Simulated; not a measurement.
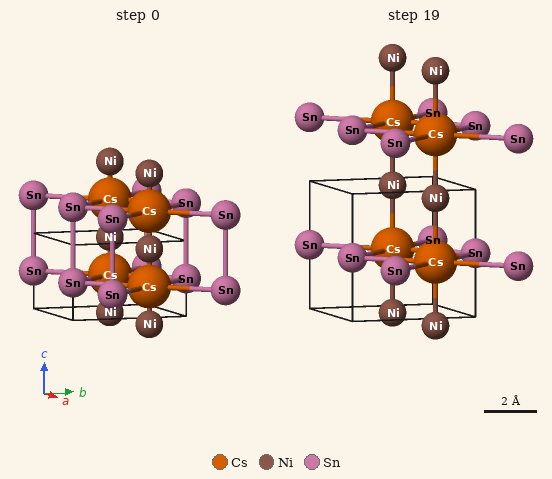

The structure of solid CsNiSn (a generated structure, set up in P4/mmm) (coarse preliminary run) before (left) and after (right) a relaxation, at one scale.

A ball-and-stick model of the cell of the calculation, repeated 2 × 1 × 2 with one cell outlined, seen slightly off an axis.

These are results of an electronic-structure code, DFT PBE, scalar-relativistic, plane waves, PAW, not measurements.

Input file:
```yaml
crystal:
  lattice:
    - [4.69239012, 0.0, 0.0]
    - [0.0, 4.69239012, 0.0]
    - [0.0, 0.0, 2.97208848]
  atoms:
    - { symbol: Cs, position: [0.5, 0.5, 0.5] }
    - { symbol: Ni, position: [0.5, 0.5, 0.0], spin: 2.0 }
    - { symbol: Sn, position: [0.0, 0.0, 0.5] }
basis:
  ecutwfc: 420
kpoints:
  mp_grid: { grid: [4, 4, 6] }
hamiltonian:
  xc: pbe
scf:
  occupations: { method: gaussian, width: 0.1 }
  lower_state_search: "off"
output:
  forces: true
  stress: true
  eigenvalues: true
  populations: true
magnetization:
  spin_polarized: true
relax:
  adjacent_minimum: "off"
  f_tol: 0.04
  max_steps: 70
  cell: { stress_tol: 0.4 }
```

Run as
```bash
dft run input.yaml --threads 1 --pin off --max-ram 2560MiB --backend cpu --events-out ev --progress --plain --runs-dir out
```

Describe what moved and what it gained.

The energy falls by 12040 meV per atom in 16 accepted moves (19 points after the start). All forces vanish by symmetry, so only the cell relaxes. Pressure: 213.49 GPa at the start and 0.11 GPa at the end. At 3 points the geometry stayed and the basis and grid were re-selected for the new cell (energy shift of 411 meV per atom at most each time). No atom moves by more than 0.005 Å relative to the cell. The drawn cell changes as follows: a = b 4.692 → 5.103 Å (+8.8 %), c 2.972 → 5.021 Å (+68.9 %); the volume changes by +99.8 %. Near-neighbour distances that change, for instance: Sn3–Sn3 2.972 → 5.021 Å, Cs1–Cs1 2.972 → 5.021 Å, Cs1–Ni2 1.486 → 2.511 Å, Cs1–Sn3 3.318 → 3.609 Å. The space group stays P4/mmm (No. 123). The program noted that the starting moments weren't kept. The run may lie on a higher electronic state than the lowest, so the end point isn't shown to be the ground-state structure. Cost: 3.2 min on 1 thread of Arm Neoverse V2 (shared host), peak memory 0.5 GiB.
